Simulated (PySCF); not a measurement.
# H2Se (hydrogen selenide): CCSD(T)/def2-TZVPPD

What is the vertical ionisation energy of H2Se (hydrogen selenide) at CCSD(T)/def2-TZVPPD? 

The results are computed with PySCF 2.14.0.

4 further runs of the same task are left out: 4 set aside as unsound or not needed. Runs told in other sessions of the task aren't counted.

**1. The molecule**

The species is H2Se (3 atoms), meant as a singlet with charge 0. As SMILES, `[SeH2]`. Geometry: a GFN2-xTB relaxation, a rough one for these elements and not checked as a minimum.

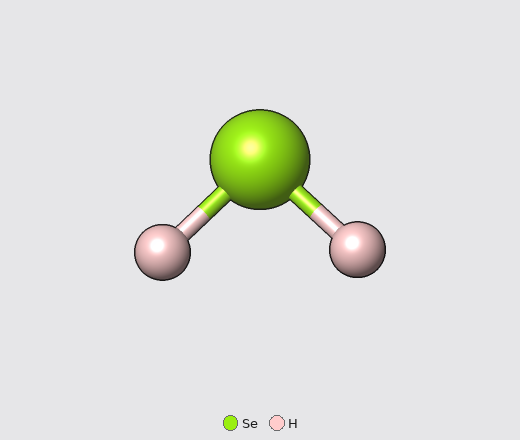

The structure, seen from a chosen angle (selenium green, hydrogen pink).

**2. The energy at CCSD(T)/def2-TZVPPD**

input.py reads:

```python
from pyscf import gto, scf, cc

molecule = gto.M(
    atom='''
Se       0.549910      -0.269430       0.274820
H        0.044450       1.070610       0.141020
H       -0.594360      -0.801190      -0.415830
''',
    spin=0,
    verbose=3,
    max_memory=1860,
    basis='def2-tzvppd',
)

mf = scf.RHF(molecule)
mf.conv_tol = 1e-10
mf.kernel()
if not mf.converged:
    mf = mf.newton().run(mf.mo_coeff, mf.mo_occ)

mycc = cc.CCSD(mf, frozen=9)
mycc.kernel()
e_t = mycc.ccsd_t()
e_tot = mycc.e_tot + e_t
print(f'total energy: {e_tot:.8f} hartree')
```

Run with:

```console
$ OMP_NUM_THREADS=1 python input.py
```

The log of the run:

```text
converged SCF energy = -2401.00477568967
E(CCSD) = -2401.306930040665  E_corr = -0.302154350998032
CCSD(T) correction = -0.00972702202707341
total energy: -2401.31665706 hartree
```

Run time: 21 s. Hardware: 1 thread of Arm Neoverse V1, shared host; peak memory 0.43 GiB.

**3. The doublet cation**

input.py reads:

```python
from pyscf import gto, scf, cc

mol = gto.M(
    atom='''
Se       0.549910      -0.269430       0.274820
H        0.044450       1.070610       0.141020
H       -0.594360      -0.801190      -0.415830
''',
    max_memory=1860,
    basis='def2-tzvppd',
    spin=1,
    verbose=4,
    charge=1,
)

hf = scf.UHF(mol)
hf.conv_tol = 1e-10
hf.kernel()
if not hf.converged:
    hf = hf.newton().run(hf.mo_coeff, hf.mo_occ)

mycc = cc.CCSD(hf, frozen=9)
mycc.kernel()
e_t = mycc.ccsd_t()
e_final = mycc.e_tot + e_t
print('Final energy', e_final)
```

Run with:

```console
$ OMP_NUM_THREADS=1 python input.py
```

The log of the run:

```text
PySCF version 2.14.0

[INPUT] num. atoms = 3
[INPUT] num. electrons = 35
[INPUT] charge = 1
[INPUT] spin (= nelec alpha-beta = 2S) = 1
[INPUT] symmetry False subgroup None
[INPUT] Mole.unit = angstrom
[INPUT] Symbol           X                Y                Z      unit          X                Y                Z       unit  Magmom
[INPUT]  1 Se     0.549910000000  -0.269430000000   0.274820000000 AA    1.039179293160  -0.509148909742   0.519334533553 Bohr   0.0
[INPUT]  2 H      0.044450000000   1.070610000000   0.141020000000 AA    0.083998326237   2.023159686221   0.266489178086 Bohr   0.0
[INPUT]  3 H     -0.594360000000  -0.801190000000  -0.415830000000 AA   -1.123177619396  -1.514029673740  -0.785804814378 Bohr   0.0

nuclear repulsion = 25.2735687784135
number of shells = 33
number of NR pGTOs = 150
number of NR cGTOs = 91
basis = def2-tzvppd
ecp = {}

******** <class 'pyscf.scf.uhf.UHF'> ********
method = UHF
initial guess = minao
damping factor = 0
level_shift factor = 0
DIIS = <class 'pyscf.scf.diis.CDIIS'>
diis_start_cycle = 1
diis_space = 8
diis_damp = 0
SCF conv_tol = 1e-10
SCF conv_tol_grad = None
SCF max_cycles = 50
direct_scf = True
direct_scf_tol = 1e-13
number electrons alpha = 18  beta = 17
Set gradient conv threshold to 1e-05
init E= -2399.98724896473
[... the frontier-level lines of each cycle are left out ...]

cycle= 1 E= -2400.62835221301  delta_E= -0.641  |g|= 0.268  |ddm|= 0.919
cycle= 2 E= -2400.67786318152  delta_E= -0.0495  |g|= 0.129  |ddm|= 0.313
cycle= 3 E= -2400.68178580766  delta_E= -0.00392  |g|= 0.0304  |ddm|= 0.0992
cycle= 4 E= -2400.6825781721  delta_E= -0.000792  |g|= 0.00941  |ddm|= 0.0432
cycle= 5 E= -2400.6827056323  delta_E= -0.000127  |g|= 0.00301  |ddm|= 0.0169
cycle= 6 E= -2400.68272164089  delta_E= -1.6e-05  |g|= 0.0011  |ddm|= 0.0065
cycle= 7 E= -2400.68272429764  delta_E= -2.66e-06  |g|= 0.000531  |ddm|= 0.0023
cycle= 8 E= -2400.68272515454  delta_E= -8.57e-07  |g|= 0.000212  |ddm|= 0.00162
cycle= 9 E= -2400.68272530354  delta_E= -1.49e-07  |g|= 6.66e-05  |ddm|= 0.000821
cycle= 10 E= -2400.68272531524  delta_E= -1.17e-08  |g|= 1.35e-05  |ddm|= 0.000236
cycle= 11 E= -2400.68272531555  delta_E= -3.02e-10  |g|= 2.7e-06  |ddm|= 3.23e-05
cycle= 12 E= -2400.68272531556  delta_E= -1.91e-11  |g|= 9.62e-07  |ddm|= 4.35e-06
Extra cycle  E= -2400.68272531557  delta_E= -2.73e-12  |g|= 4.67e-07  |ddm|= 1.09e-06
converged SCF energy = -2400.68272531557  <S^2> = 0.76340181  2S+1 = 2.0133572

******** <class 'pyscf.cc.uccsd.UCCSD'> ********
CC2 = 0
CCSD nocc = (np.int64(9), np.int64(8)), nmo = (82, 82)
frozen orbitals 9
max_cycle = 50
direct = 0
conv_tol = 1e-07
conv_tol_normt = 1e-06
diis_space = 6
diis_start_cycle = 0
diis_start_energy_diff = 1e+09
Init t2, MP2 energy = -0.250350628627039
Init E_corr(UCCSD) = -0.250350628627215
cycle = 1  E_corr(UCCSD) = -0.257513709721244  dE = -0.00716308109  norm(t1,t2) = 0.0545884
cycle = 2  E_corr(UCCSD) = -0.264621307353102  dE = -0.00710759763  norm(t1,t2) = 0.0182378
cycle = 3  E_corr(UCCSD) = -0.266029476327174  dE = -0.00140816897  norm(t1,t2) = 0.00812636
cycle = 4  E_corr(UCCSD) = -0.266624961044327  dE = -0.000595484717  norm(t1,t2) = 0.00219259
cycle = 5  E_corr(UCCSD) = -0.266507814640499  dE = 0.000117146404  norm(t1,t2) = 0.000780599
cycle = 6  E_corr(UCCSD) = -0.266513061590568  dE = -5.24695007e-06  norm(t1,t2) = 0.000227194
cycle = 7  E_corr(UCCSD) = -0.266518331161361  dE = -5.26957079e-06  norm(t1,t2) = 7.01281e-05
cycle = 8  E_corr(UCCSD) = -0.266517498326993  dE = 8.32834368e-07  norm(t1,t2) = 2.71806e-05
cycle = 9  E_corr(UCCSD) = -0.266517797200318  dE = -2.98873325e-07  norm(t1,t2) = 1.01026e-05
cycle = 10  E_corr(UCCSD) = -0.266517626183643  dE = 1.71016675e-07  norm(t1,t2) = 2.7333e-06
cycle = 11  E_corr(UCCSD) = -0.266517648753543  dE = -2.25698997e-08  norm(t1,t2) = 7.02319e-07
UCCSD converged
E(UCCSD) = -2400.949242964321  E_corr = -0.2665176487535426
UCCSD(T) correction = -0.00754993486499863
Final energy -2400.9567928991855
```

It took 100 s on 1 thread of Arm Neoverse V1, shared host; peak memory 2 GiB.

**4. Outcome**

At CCSD(T)/def2-TZVPPD, 9 core orbitals frozen:

| quantity | value |
| --- | --- |
| singlet H2Se: total energy | -2401.31666 Eh |
| singlet H2Se: dipole moment (Hartree–Fock density) | 0.81 D |
| singlet H2Se: HOMO energy (Hartree–Fock orbitals) | -9.80 eV |
| singlet H2Se: LUMO energy (Hartree–Fock orbitals) | 1.73 eV |
| singlet H2Se: HOMO–LUMO gap (Hartree–Fock orbitals) | 11.53 eV |
| singlet H2Se: correlation energy (9 core orbitals frozen) | -311.9 mEh |
| singlet H2Se: (T) correction | -9.73 mEh |
| singlet H2Se: T1 diagnostic | 0.008 |
| doublet cation: total energy | -2400.95679 Eh |
| doublet cation: HOMO energy (Hartree–Fock orbitals) (highest over α and β) | -20.32 eV |
| doublet cation: LUMO energy (Hartree–Fock orbitals) (lowest over α and β) | -7.89 eV |
| doublet cation: correlation energy (9 core orbitals frozen) | -274.1 mEh |
| doublet cation: (T) correction | -7.55 mEh |
| doublet cation: ⟨S²⟩ of the reference determinant | 0.763 |
| doublet cation: T1 diagnostic | 0.009 |
| vertical ionisation energy (to the doublet cation) | 9.792 eV |

Removing an electron at fixed nuclei costs 9.79 eV (226 kcal/mol). The triples (singlet H2Se) make up 3.1 % of the correlation energy. The triples (doublet cation) make up 2.8 % of the correlation energy.
